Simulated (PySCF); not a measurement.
**Atomic calculation for Pa**

Pa, configuration 1s2 2s2 2p6 3s2 3p6 3d10 4s2 4p6 4d10 4f14 5s2 5p6 5d10 5f2 6s2 6p6 6d1 7s1 8s1, multiplicity 6. Computed at this level: unrestricted PBE, cc-pVDZ-X2C, spin-free X2C-1e, Gaussian nucleus (PySCF).

**Log (extracts)**
```
damping factor = 0
level_shift factor = 0
DIIS = <class 'pyscf.scf.diis.CDIIS'>
diis_start_cycle = 1
diis_space = 10
diis_damp = 0
SCF conv_tol = 1e-09
SCF conv_tol_grad = None
number electrons alpha = 48  beta = 43
XC functionals = PBE
    J. P. Perdew, K. Burke, and M. Ernzerhof.,  Phys. Rev. Lett. 77, 3865 (1996)
    J. P. Perdew, K. Burke, and M. Ernzerhof.,  Phys. Rev. Lett. 78, 1396 (1997)
    J. P. Perdew, K. Burke, and M. Ernzerhof.,  Phys. Rev. Lett. 77, 3865 (1996)
    J. P. Perdew, K. Burke, and M. Ernzerhof.,  Phys. Rev. Lett. 78, 1396 (1997)
cycle= 1 E= -27210.7224066825  delta_E= -0.0121  |g|= 0.0362  |ddm|=  1.9
cycle= 2 E= -27210.7225281629  delta_E= -0.000121  |g|= 0.0141  |ddm|= 0.109
cycle= 3 E= -27210.7225732852  delta_E= -4.51e-05  |g|= 0.0101  |ddm|= 0.096
cycle= 4 E= -27210.7225992824  delta_E= -2.6e-05  |g|= 0.00019  |ddm|= 0.0324
cycle= 5 E= -27210.7225993142  delta_E= -3.18e-08  |g|= 3.04e-05  |ddm|= 0.00347
cycle= 6 E= -27210.7225993234  delta_E= -9.15e-09  |g|= 3.21e-05  |ddm|= 0.00179
cycle= 7 E= -27210.722599326  delta_E= -2.63e-09  |g|= 3.72e-05  |ddm|= 0.000261
cycle= 8 E= -27210.7225993161  delta_E= 9.94e-09  |g|= 4.36e-05  |ddm|= 0.00112
cycle= 9 E= -27210.7225993155  delta_E= 5.38e-10  |g|= 3.14e-06  |ddm|= 0.00084
converged SCF energy = -27210.7225993155  <S^2> = 8.7508798  2S+1 = 6.0002933
```

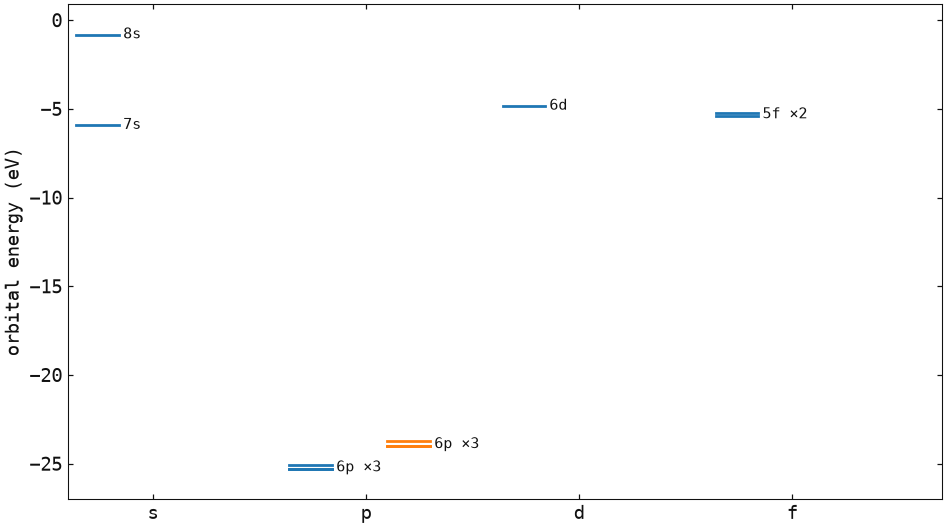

Figure 1. Orbital energies of the mean field, from the top down to −25.3 eV, by angular momentum, α spin at the left of each column and β at the right; ×n counts the orbitals under one label. Empty levels that the record names by l alone aren't drawn. The highest filled orbital is 8s α at −0.815 eV, the lowest empty one f α at −4.92 eV.

**The input**
```python
from pyscf import gto, scf, dft, mp, cc
import basis_set_exchange as bse
mol = gto.M(atom="Pa 0 0 0", charge=0, spin=5, symmetry="D2h",
            basis=gto.basis.parse(bse.get_basis("cc-pVDZ-X2C", elements=["Pa"], fmt="nwchem")),
            nucmod="G")
mf = dft.UKS(mol, xc="PBE").sfx2c1e()
mf.irrep_nelec = {'Ag': (15, 12), 'B1g': (3, 3), 'B2g': (3, 3), 'B3g': (3, 3), 'Au': (1, 1), 'B1u': (8, 7), 'B2u': (8, 7), 'B3u': (7, 7)}
mf.kernel()
```

The script is an equivalent of what the driver set up; the driver started from orbitals of its own, so the log can be shorter than this script's would be, and it computed the properties (radii, ⟨L²⟩, response) afterwards. It held the occupations shell by shell, which the script's counts by irreducible representation don't always enforce.

**Summary**

| quantity | value |
| --- | --- |
| outcome | converged |
| total energy | −27210.7226 hartree |
| ⟨S²⟩ | 8.751 |
| ⟨L²⟩ | 30.02 |
| SCF iterations | 9 |
| hardware | 1 CPU thread, shared host |
| CPU time | 9.3 s (integrals apart) |

**Notes**

The driver held the occupations shell by shell, and empty f and d levels lie below the filled 8s. The script shown fixes the counts by irreducible representation only, so by itself it can fall to another configuration. This is not the ground configuration of the species. ⟨L²⟩ departs from that of the intended term, so the determinant mixes terms.
